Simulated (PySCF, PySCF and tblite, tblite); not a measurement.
# C4H11BF2O: a path driven as pyramidal inversion, and NMR exchange

How fast is pyramidal inversion in C4H11BF2O (`C[O+](C)[B@-](C)(F)CF`), and when do the exchanging lines merge?

Programs: PySCF 2.14.0 with density-fitted response routines of our own, and tblite 0.8.0. All values are computed, except where a source is named. Atoms count from 0 throughout.

## (1) The starting structure

19 atoms, charge 0, multiplicity 1; geometry from: force field or distance geometry start.

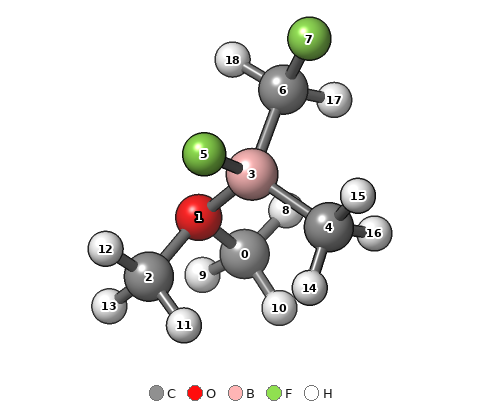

The starting geometry (carbon grey, oxygen red, boron pink, fluorine green, hydrogen white), atoms numbered.

## (2) GFN2-xTB relaxation, start minimum

What the job is given:

```
{"job": {"xc": "GFN2-xTB", "basis": "xTB", "kind": "relax"}, "charge": 0, "multiplicity": 1}
C     -1.138000     0.469700    -1.144300
O     -0.732400     0.618800     0.202100
C     -1.700400     0.028000     1.067200
B      0.654000     0.032600     0.454000
C      0.873400    -1.457100    -0.159500
F      0.891600    -0.072200     1.898100
C      1.780000     1.029700    -0.125400
F      3.014800     0.748600     0.449900
H     -0.385400     0.874200    -1.848700
H     -2.069000     1.074200    -1.314300
H     -1.374600    -0.585900    -1.418800
H     -1.812400    -1.071100     0.922800
H     -1.489400     0.245000     2.141900
H     -2.701800     0.493100     0.880500
H      0.059500    -2.135300     0.143000
H      1.833200    -1.870100     0.212900
H      0.918600    -1.410900    -1.272000
H      1.864800     0.920600    -1.223300
H      1.503700     2.077500     0.126200
```

Started as:

```sh
> OMP_NUM_THREADS=1 python ens_run.py task.json out
```

One launch serves the whole session.

Standard output:

```text
step      E/eV     max force
  0    -787.55306    3.085
  1    -787.82342    1.894
  2    -787.97571    0.629
  3    -788.01025    0.516
  4    -788.05417    0.437
  5    -788.07485    0.508
  6    -788.09839    0.342
  7    -788.11050    0.228
  8    -788.11796    0.176
  9    -788.12208    0.231
 10    -788.12553    0.210
 11    -788.12814    0.146
 12    -788.13038    0.098
 13    -788.13258    0.116
 14    -788.13490    0.127
 15    -788.13709    0.114
 16    -788.13900    0.101
 17    -788.14067    0.102
 18    -788.14219    0.073
 19    -788.14352    0.097
 20    -788.14448    0.081
 21    -788.14519    0.063
 22    -788.14595    0.066
 23    -788.14685    0.080
 24    -788.14768    0.069
 25    -788.14826    0.053
 26    -788.14870    0.053
 27    -788.14929    0.068
 28    -788.15022    0.094
 29    -788.15129    0.080
 30    -788.15205    0.053
 31    -788.15249    0.047
 32    -788.15284    0.053
 33    -788.15323    0.056
 34    -788.15363    0.051
 35    -788.15397    0.043
 36    -788.15433    0.056
 37    -788.15481    0.060
 38    -788.15544    0.081
 39    -788.15603    0.072
 40    -788.15641    0.038
 41    -788.15668    0.049
 42    -788.15693    0.054
 43    -788.15722    0.048
 44    -788.15752    0.038
 45    -788.15787    0.059
 46    -788.15830    0.066
 47    -788.15885    0.070
 48    -788.15944    0.073
 49    -788.15998    0.062
 50    -788.16048    0.058
 51    -788.16104    0.050
 52    -788.16167    0.064
 53    -788.16225    0.050
 54    -788.16267    0.070
 55    -788.16267    0.096
 56    -788.16331    0.043
 57    -788.16350    0.025
 58    -788.16369    0.026
 59    -788.16380    0.027
 60    -788.16405    0.035
 61    -788.16434    0.046
 62    -788.16481    0.057
 63    -788.16524    0.048
 64    -788.16555    0.036
 65    -788.16585    0.039
 66    -788.16615    0.038
 67    -788.16643    0.035
 68    -788.16669    0.037
 69    -788.16705    0.055
 70    -788.16760    0.079
 71    -788.16838    0.089
 72    -788.16727    0.232
 73    -788.16951    0.068
 74    -788.16995    0.054
 75    -788.17084    0.161
 76    -788.17179    0.066
 77    -788.17266    0.050
 78    -788.17425    0.063
 79    -788.17499    0.072
 80    -788.17593    0.073
 81    -788.17765    0.085
 82    -788.17931    0.083
 83    -788.18063    0.090
 84    -788.18191    0.156
 85    -788.17991    0.251
 86    -788.18526    0.109
 87    -788.18720    0.129
 88    -788.19150    0.194
 89    -788.19397    0.138
 90    -788.19697    0.225
 91    -788.20098    0.132
 92    -788.20514    0.146
 93    -788.20996    0.149
 94    -788.21446    0.291
 95    -788.22099    0.196
 96    -788.22434    0.242
 97    -788.22711    0.244
 98    -788.22889    0.107
 99    -788.23092    0.183
100    -788.23401    0.153
101    -788.23622    0.165
102    -788.23848    0.189
103    -788.24101    0.121
104    -788.24347    0.180
105    -788.24695    0.195
106    -788.25069    0.173
107    -788.25296    0.156
108    -788.25679    0.171
109    -788.26122    0.183
110    -788.26482    0.400
111    -788.27108    0.349
112    -788.27735    0.200
113    -788.28692    0.332
114    -788.29307    0.352
115    -788.30115    0.663
116    -788.31314    0.214
117    -788.32040    0.146
118    -788.32793    0.396
119    -788.33261    0.189
120    -788.33697    0.147
121    -788.34554    0.241
122    -788.34860    0.230
123    -788.35226    0.158
124    -788.35499    0.113
125    -788.35696    0.107
126    -788.35895    0.102
127    -788.36128    0.082
128    -788.36285    0.111
129    -788.36520    0.126
130    -788.36683    0.123
131    -788.36805    0.073
132    -788.36893    0.079
133    -788.36971    0.052
134    -788.37033    0.037
135    -788.37074    0.046
136    -788.37120    0.050
137    -788.37163    0.038
138    -788.37193    0.034
139    -788.37214    0.029
140    -788.37232    0.028
141    -788.37247    0.034
142    -788.37256    0.023
143    -788.37263    0.022
144    -788.37269    0.018
145    -788.37277    0.019
146    -788.37285    0.017
147    -788.37294    0.018
148    -788.37304    0.026
149    -788.37317    0.032
150    -788.37331    0.036
151    -788.37347    0.038
152    -788.37366    0.034
153    -788.37388    0.030
154    -788.37413    0.033
155    -788.37440    0.035
156    -788.37470    0.044
157    -788.37500    0.058
158    -788.37526    0.047
159    -788.37545    0.040
160    -788.37559    0.037
161    -788.37573    0.031
162    -788.37588    0.031
163    -788.37602    0.025
164    -788.37612    0.025
165    -788.37619    0.022
166    -788.37625    0.019
167    -788.37631    0.016
168    -788.37638    0.021
169    -788.37648    0.025
170    -788.37663    0.032
171    -788.37681    0.042
172    -788.37702    0.036
173    -788.37721    0.026
174    -788.37738    0.024
175    -788.37754    0.025
176    -788.37765    0.024
177    -788.37773    0.014
178    -788.37778    0.013
179    -788.37781    0.013
180    -788.37783    0.012
181    -788.37785    0.013
182    -788.37788    0.012
183    -788.37790    0.012
184    -788.37792    0.014
185    -788.37794    0.012
186    -788.37796    0.012
187    -788.37798    0.010
188    -788.37801    0.012
189    -788.37803    0.012
190    -788.37805    0.011
191    -788.37808    0.012
192    -788.37810    0.014
193    -788.37813    0.012
194    -788.37815    0.010
195    -788.37817    0.010
196    -788.37818    0.015
197    -788.37819    0.016
198    -788.37821    0.013
199    -788.37822    0.008
200    -788.37823    0.006
201    -788.37824    0.008
202    -788.37825    0.008
203    -788.37826    0.008
204    -788.37827    0.008
205    -788.37827    0.007
206    -788.37827    0.007
207    -788.37828    0.005
208    -788.37828    0.005
209    -788.37828    0.005
210    -788.37828    0.005
211    -788.37829    0.005
212    -788.37829    0.004
213    -788.37829    0.003
214    -788.37829    0.004
215    -788.37830    0.004
216    -788.37830    0.002
```

The energy fell by 0.825 eV, and the atoms moved 0.78 Å (root mean square).

## (3) Relaxed scan, inversion

What the job is given:

```
{"job": {"xc": "GFN2-xTB", "basis": "xTB", "coordinate": [["t", [3, 0, 2, 1], 0.3333333333333333], ["t", [0, 2, 3, 1], 0.3333333333333333], ["t", [2, 3, 0, 1], 0.3333333333333333]], "kind": "drive"}, "charge": 0, "multiplicity": 1}
C     -1.050427     0.346062    -1.303863
O     -0.809634     0.533024     0.080847
C     -1.874814     0.043945     0.879407
B      0.773265     0.016642     0.607206
C      0.984717    -1.513991     0.161077
F      0.638641     0.212040     1.961214
C      1.768317     1.136465    -0.027084
F      2.007468     0.966724    -1.389442
H     -0.187053     0.719160    -1.847282
H     -1.939432     0.913182    -1.591445
H     -1.199450    -0.710436    -1.542781
H     -2.052975    -1.019948     0.698097
H     -1.594389     0.194024     1.918888
H     -2.781765     0.609834     0.653885
H      0.159125    -2.161644     0.450554
H      1.872261    -1.904752     0.653282
H      1.142879    -1.618677    -0.908783
H      1.384753     2.155635     0.083040
H      2.748710     1.091962     0.455720
```

Standard output:

```text
point  coordinate     E/eV
  0     22.100     -788.35578
  1     15.100     -788.31149
  2      7.800     -788.26550
  3      0.200     -788.24484
  4     -7.300     -788.24759
  5    -14.800     -788.27665
  6    -21.800     -788.30918
  7    -28.300     -788.34150
```

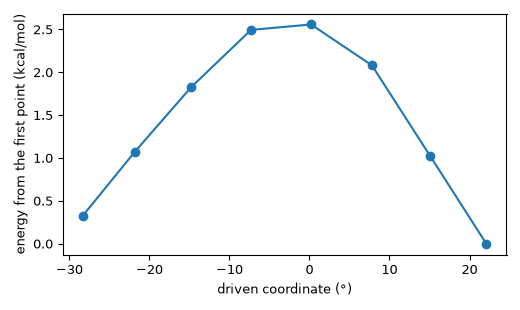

Energy along the scan.

## (4) Nudged elastic band, leg 1

The job, as its differences from that of step 3:

```diff
@@ -1,2 +1,2 @@
-{"job": {"xc": "GFN2-xTB", "basis": "xTB", "coordinate": [["t", [3, 0, 2, 1], 0.3333333333333333], ["t", [0, 2, 3, 1], 0.3333333333333333], ["t", [2, 3, 0, 1], 0.3333333333333333]], "kind": "drive"}, "charge": 0, "multiplicity": 1}
+{"job": {"xc": "GFN2-xTB", "basis": "xTB", "kind": "neb"}, "charge": 0, "multiplicity": 1}
 C     -1.050427     0.346062    -1.303863
```

Standard output:

```text
image   E - E0 / eV
  0       0.0000
  1       0.0579
  2       0.1289
  3       0.0610
  4       0.0374
  5       0.0205
  6       0.0162
```

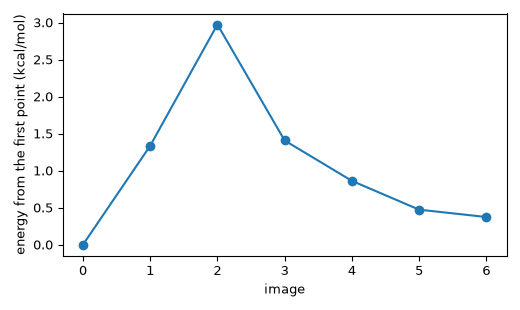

Energy along the band.

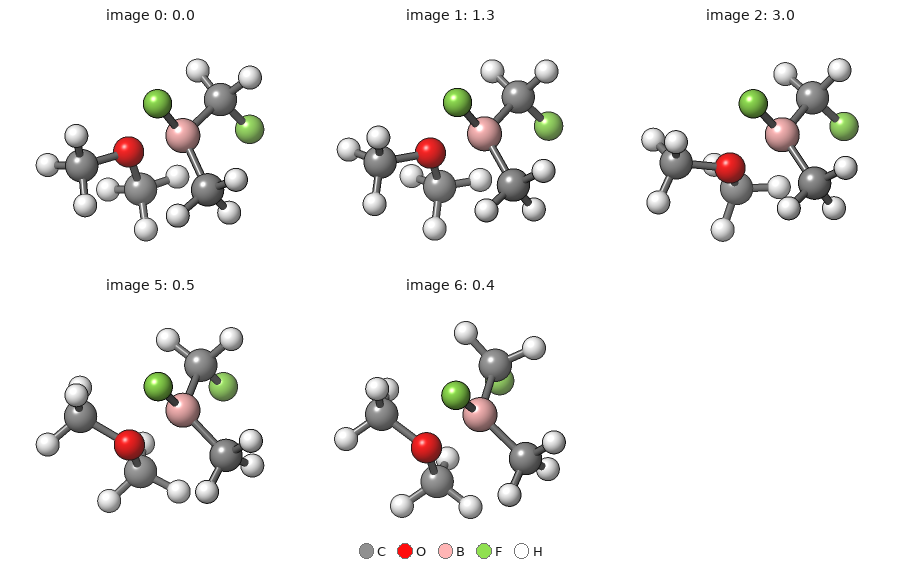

Images along the band, with energies in kcal/mol.

## (5) Saddle search, leg 1

What the job is given:

```
{"job": {"xc": "GFN2-xTB", "basis": "xTB", "kind": "saddle"}, "charge": 0, "multiplicity": 1}
C     -1.102669     0.314864    -1.346339
O     -0.831503    -0.022786    -0.002233
C     -1.950511     0.076584     0.853752
B      0.818643    -0.089839     0.620139
C      1.273320    -1.580799     0.239663
F      0.581574     0.138433     1.948804
C      1.624976     1.157583    -0.038457
F      1.937413     0.979754    -1.383605
H     -0.163898     0.300191    -1.892816
H     -1.553811     1.310034    -1.420734
H     -1.786755    -0.421939    -1.778905
H     -2.682665    -0.695028     0.594809
H     -1.597258    -0.078335     1.869883
H     -2.418610     1.063493     0.779355
H      0.575486    -2.322637     0.619934
H      2.243834    -1.801864     0.676679
H      1.362564    -1.721622    -0.833954
H      1.086889     2.109321     0.018309
H      2.582979     1.284593     0.475716
```

Standard output:

```text
step      E/eV     max force
  0    -788.24937   0.0278
  1    -788.24305   0.1538
  2    -788.24664   0.0369
  3    -788.24485   0.0442
  4    -788.24453   0.0643
  5    -788.24484   0.0439
  6    -788.24507   0.0073
  7    -788.24510   0.0060
  8    -788.24510   0.0010
lowest wavenumbers (cm-1): -183.2 29.8 90.3 124.1 159.5 187.5
```

Point group C1; 1 imaginary mode, 183i cm⁻¹, carried by O1, H9. Steps downhill from it reached both ends.

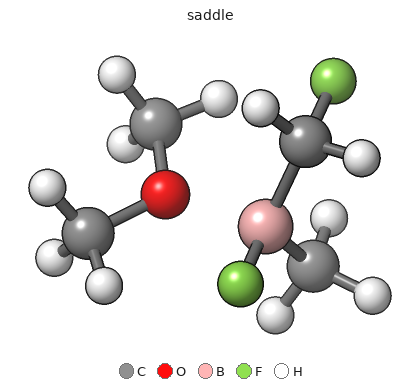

The saddle point.

## (6) Shieldings, start: BP86/pcSseg-1

What the job is given:

```
{"job": {"kind": "nmr", "xc": "BP86", "basis": "pcSseg-1", "pop": false}, "charge": 0, "multiplicity": 1}
C     -1.050427     0.346062    -1.303863
O     -0.809634     0.533024     0.080847
C     -1.874814     0.043945     0.879407
B      0.773265     0.016642     0.607206
C      0.984717    -1.513991     0.161077
F      0.638641     0.212040     1.961214
C      1.768317     1.136465    -0.027084
F      2.007468     0.966724    -1.389442
H     -0.187053     0.719160    -1.847282
H     -1.939432     0.913182    -1.591445
H     -1.199450    -0.710436    -1.542781
H     -2.052975    -1.019948     0.698097
H     -1.594389     0.194024     1.918888
H     -2.781765     0.609834     0.653885
H      0.159125    -2.161644     0.450554
H      1.872261    -1.904752     0.653282
H      1.142879    -1.618677    -0.908783
H      1.384753     2.155635     0.083040
H      2.748710     1.091962     0.455720
```

Standard output:

```text
coarse grid: 15512 points
cycle   1  E = -458.5693274522  dE =  5.210e-01  |g| = 8.502e-01  |ddm| = 3.638e+00
cycle   2  E = -458.3649210984  dE =  2.044e-01  |g| = 1.394e+00  |ddm| = 1.939e+00
cycle   3  E = -458.7035771784  dE = -3.387e-01  |g| = 1.679e-01  |ddm| = 1.300e+00
cycle   4  E = -458.7083877329  dE = -4.811e-03  |g| = 5.738e-02  |ddm| = 1.463e-01
cycle   5  E = -458.7090683879  dE = -6.807e-04  |g| = 9.993e-03  |ddm| = 4.386e-02
cycle   6  E = -458.7090809276  dE = -1.254e-05  |g| = 6.179e-03  |ddm| = 1.056e-02
cycle   7  E = -458.7090881698  dE = -7.242e-06  |g| = 1.273e-03  |ddm| = 4.819e-03
final grid: 149552 points
cycle   8  E = -458.8017493816  dE = -9.962e-05  |g| = 1.499e-02  |ddm| = 3.764e-02
cycle   9  E = -458.8016465514  dE =  1.028e-04  |g| = 2.886e-02  |ddm| = 2.676e-02
cycle  10  E = -458.8017864329  dE = -1.399e-04  |g| = 2.886e-03  |ddm| = 1.807e-02
cycle  11  E = -458.8017882318  dE = -1.799e-06  |g| = 4.103e-04  |ddm| = 2.677e-03
cycle  12  E = -458.8017882633  dE = -3.152e-08  |g| = 1.500e-04  |ddm| = 3.734e-04
cycle  13  E = -458.8017882667  dE = -3.345e-09  |g| = 4.359e-05  |ddm| = 1.161e-04
cycle  14  E = -458.8017882669  dE = -2.755e-10  |g| = 1.141e-05  |ddm| = 3.901e-05
converged SCF energy = -458.8017882669

GIAO shielding tensors (ppm)
atom      isotropic    diamagn.    paramagn.     s11        s22        s33       span
  0 C      117.806     248.758    -130.952     86.283     88.613    178.523     92.240
  1 O      291.072     400.385    -109.313    252.589    293.096    327.531     74.943
  2 C      121.268     246.812    -125.544     88.362     94.846    180.596     92.234
  3 B       76.858     184.924    -108.066     54.547     85.566     90.461     35.914
  4 C      186.453     255.454     -69.001    179.932    187.807    191.620     11.689
  5 F      322.835     469.798    -146.962    219.849    283.482    465.175    245.326
  6 C       93.223     250.287    -157.064     47.861     72.062    159.747    111.886
  7 F      451.280     475.885     -24.605    409.106    471.161    473.573     64.466
  8 H       27.129      31.297      -4.168     22.054     27.662     31.672      9.618
  9 H       28.352      29.930      -1.578     24.738     25.683     34.636      9.898
 10 H       28.590      32.026      -3.436     24.634     27.496     33.640      9.006
 11 H       28.587      30.816      -2.229     24.341     27.215     34.206      9.865
 12 H       27.088      29.937      -2.850     22.119     26.540     32.604     10.486
 13 H       28.534      29.007      -0.473     24.652     26.138     34.811     10.159
 14 H       32.082      33.458      -1.375     27.791     31.487     36.969      9.178
 15 H       31.825      30.739       1.086     28.277     28.417     38.780     10.503
 16 H       31.500      33.150      -1.650     28.143     30.196     36.160      8.017
 17 H       27.159      31.486      -4.327     23.306     27.462     30.709      7.404
 18 H       27.077      29.678      -2.601     22.879     27.371     30.981      8.102
```

Run time: 40 s. Hardware: 1 thread of Arm Neoverse V1, shared host; peak memory 0.7 GiB.

Key values: HOMO -6.01 eV, LUMO 0.19 eV; dipole 4.30 D.

## (7) Shieldings, saddle of leg 1: BP86/pcSseg-1

What the job is given:

```
{"job": {"kind": "nmr", "xc": "BP86", "basis": "pcSseg-1", "pop": false}, "charge": 0, "multiplicity": 1}
C     -1.097264     0.219584    -1.346983
O     -0.819401     0.081594     0.029331
C     -1.950911     0.167286     0.867874
B      0.819640    -0.103468     0.626463
C      1.267384    -1.573299     0.162883
F      0.591731     0.048769     1.967291
C      1.625433     1.175107     0.025728
F      1.901351     1.067095    -1.334953
H     -0.155044     0.160723    -1.883984
H     -1.570547     1.186509    -1.548482
H     -1.761791    -0.583263    -1.683294
H     -2.662799    -0.629531     0.628279
H     -1.604035     0.053382     1.891630
H     -2.442083     1.139515     0.753488
H      0.558703    -2.335469     0.478201
H      2.224800    -1.822773     0.614325
H      1.391384    -1.650704    -0.913484
H      1.087446     2.121186     0.145250
H      2.596006     1.277758     0.520437
```

Standard output:

```text
coarse grid: 15512 points
cycle   1  E = -458.5651140755  dE =  5.266e-01  |g| = 8.603e-01  |ddm| = 3.618e+00
cycle   2  E = -458.3485409627  dE =  2.166e-01  |g| = 1.419e+00  |ddm| = 1.914e+00
cycle   3  E = -458.7022610339  dE = -3.537e-01  |g| = 1.663e-01  |ddm| = 1.280e+00
cycle   4  E = -458.7071102771  dE = -4.849e-03  |g| = 5.580e-02  |ddm| = 1.405e-01
cycle   5  E = -458.7077497717  dE = -6.395e-04  |g| = 9.915e-03  |ddm| = 4.093e-02
cycle   6  E = -458.7077617435  dE = -1.197e-05  |g| = 6.109e-03  |ddm| = 9.895e-03
cycle   7  E = -458.7077687533  dE = -7.010e-06  |g| = 1.147e-03  |ddm| = 4.800e-03
final grid: 149552 points
cycle   8  E = -458.7998988873  dE = -9.593e-05  |g| = 1.498e-02  |ddm| = 4.677e-02
cycle   9  E = -458.7998067961  dE =  9.209e-05  |g| = 2.781e-02  |ddm| = 2.566e-02
cycle  10  E = -458.7999359533  dE = -1.292e-04  |g| = 2.886e-03  |ddm| = 1.716e-02
cycle  11  E = -458.7999377071  dE = -1.754e-06  |g| = 3.834e-04  |ddm| = 2.654e-03
cycle  12  E = -458.7999377369  dE = -2.974e-08  |g| = 1.228e-04  |ddm| = 3.350e-04
cycle  13  E = -458.7999377394  dE = -2.562e-09  |g| = 3.751e-05  |ddm| = 1.006e-04
cycle  14  E = -458.7999377396  dE = -2.009e-10  |g| = 1.204e-05  |ddm| = 3.174e-05
converged SCF energy = -458.7999377396

GIAO shielding tensors (ppm)
atom      isotropic    diamagn.    paramagn.     s11        s22        s33       span
  0 C      119.748     247.807    -128.059     89.232     90.096    179.916     90.684
  1 O      304.561     404.011     -99.450    246.818    308.103    358.762    111.944
  2 C      124.185     245.724    -121.539     89.125    101.162    182.268     93.143
  3 B       75.410     184.570    -109.159     50.627     84.495     91.109     40.481
  4 C      181.857     254.259     -72.402    169.890    185.843    189.838     19.948
  5 F      321.042     469.807    -148.765    230.265    264.890    467.971    237.707
  6 C       93.989     249.803    -155.814     49.123     72.159    160.685    111.562
  7 F      450.731     475.870     -25.138    410.380    466.554    475.260     64.879
  8 H       27.008      31.648      -4.640     22.456     27.501     31.067      8.611
  9 H       28.267      30.517      -2.250     24.881     25.509     34.410      9.529
 10 H       28.343      30.540      -2.197     24.932     25.487     34.610      9.679
 11 H       28.581      29.441      -0.860     24.446     26.251     35.045     10.600
 12 H       26.891      30.038      -3.147     21.807     26.910     31.956     10.149
 13 H       28.560      29.430      -0.870     24.443     26.078     35.158     10.716
 14 H       32.142      32.751      -0.609     28.281     30.842     37.304      9.024
 15 H       31.799      30.246       1.553     28.190     28.520     38.688     10.498
 16 H       31.354      32.877      -1.522     27.993     30.561     35.509      7.516
 17 H       27.310      31.922      -4.612     23.588     27.473     30.870      7.282
 18 H       27.122      29.670      -2.548     22.975     27.351     31.041      8.066
```

Wall time 49 s (1 thread of Arm Neoverse V1, shared host); peak memory 0.71 GiB.

This run: HOMO -5.94 eV, LUMO 0.17 eV; dipole 4.35 D.

Orbitals, density, ELF and potential are computed afterwards from the orbital file.

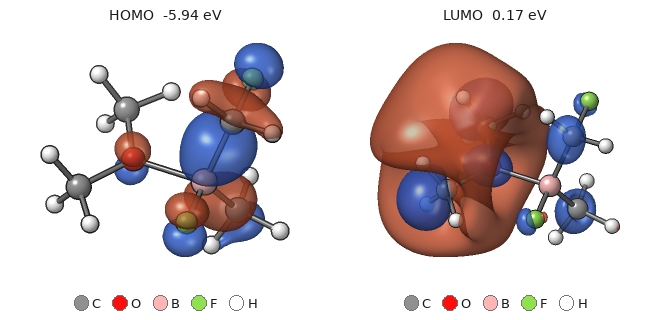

BP86/pcSseg-1 orbitals near the gap, drawn at the value that encloses 70 % of each; the two colours are the two signs.

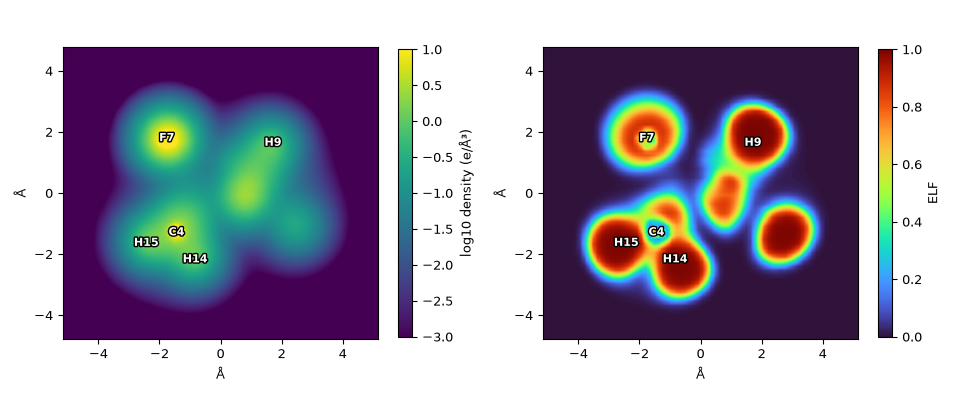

Density (left) and ELF (right) in a plane through or near 5 of the atoms.

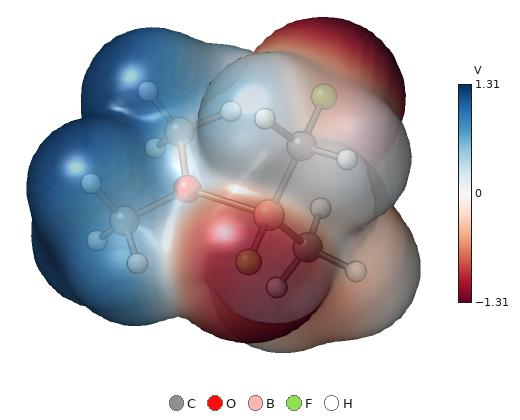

The potential that a unit positive charge feels on the 0.002 e/bohr³ surface, from -1.31 V near F7 to 1.24 V near H11.

[end of part 1 of 2]
